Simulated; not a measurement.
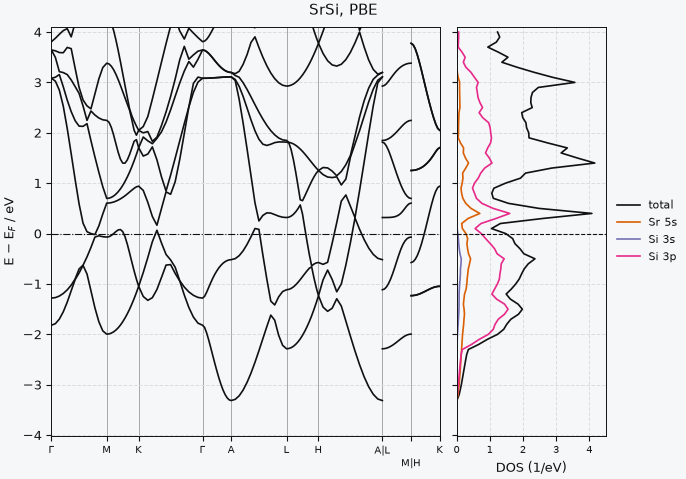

Band structure and density of states. Energies are counted from the Fermi level. The partial curves are projected on Löwdin-orthogonalised atomic shells; they sum to less than the total at higher energies, where shells without a projector contribute.

> Which Bravais lattice do the labels of the path belong to?

A hexagonal (primitive) lattice: the path Γ–M–K–Γ–A–L–H–A|L–M|H–K runs through the special points of its Brillouin zone.

System: SrSi, space group P6/mmm, 2 atoms in the cell.

```
Sr Si
1.0
     3.67309    0.00000    0.00000
    -1.83655    3.18099    0.00000
     0.00000    0.00000    6.12268
Sr Si
1 1
Direct
  0.00000 0.00000 0.50000
  0.00000 0.00000 0.00000
```

Method: DFT PBE, scalar-relativistic, plane waves, PAW, no spin polarisation, 18×18×10 k mesh, 420 eV cutoff.

> Does this material conduct, going by its bands?

A metal: 2 bands cross the Fermi level along this path.

> By band count a gap could open at this filling. What closes it?

The last band that the electron count would fill rises to 0.31 eV above the Fermi level between H and A, leaving holes there, and the next band dips to 0.64 eV below it between L and H, holding electrons: an overlap of 0.95 eV.

> What carries the states at the Fermi level?

By projected weight, the states within 0.3 eV of the Fermi level are Si 3p (75 %) and Sr 5s (25 %); the projections cover about 75 % of the total there.

> What is the density of states at the Fermi level?

The density of states at the Fermi level isn't well fixed here: it changes fast, and within 0.3 eV it runs from 1.1 to 2.6 per eV and cell.

The structure is an invented one, so it need not be a known or stable phase.

The PBE single point behind this (2 atoms in its input) took 33 s of wall time on one thread of Arm Neoverse V2, with a peak memory of 0.48 GiB. Command: `dft run input.yaml --threads 1 --pin off --max-ram 2048MiB --backend cpu --events-out ev --progress --plain --runs-dir out`. The host was shared, so the time is rough. The program was a development build.
